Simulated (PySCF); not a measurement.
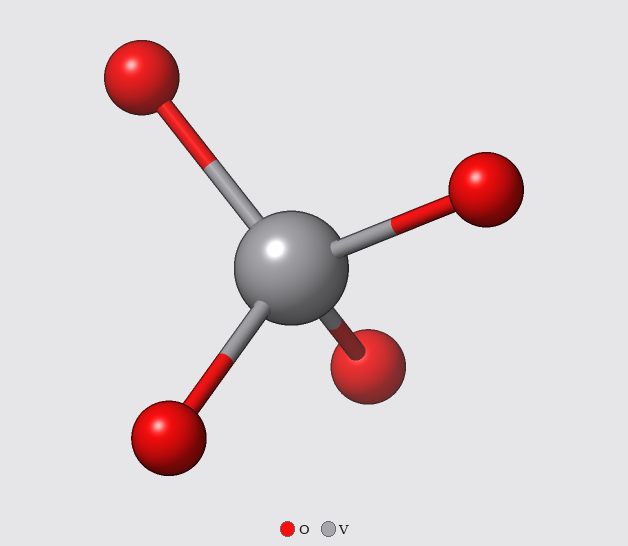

A molecule with one transition-metal atom. Charge −3, singlet. The geometry was computed by an optimisation with PBE0-D3(BJ)/def2-TZVP. No frequency run is at hand to confirm it as a minimum.

**What is the coordination number of the metal, and which atoms bind to it?**

V binds 4 atoms: 4 O at 1.73 Å. The arrangement is tetrahedral.

**Give the formal oxidation state and the d-electron count.**

V(V), d⁰, counting the ligands as closed-shell ions or neutral donors.

Timing: the WP04/pcSseg-2 NMR shielding run behind this (5 atoms in its input) took 13 s on one thread of Intel Xeon 6975P-C, with a peak memory of 0.92 GiB. The host was shared, so the time is rough.
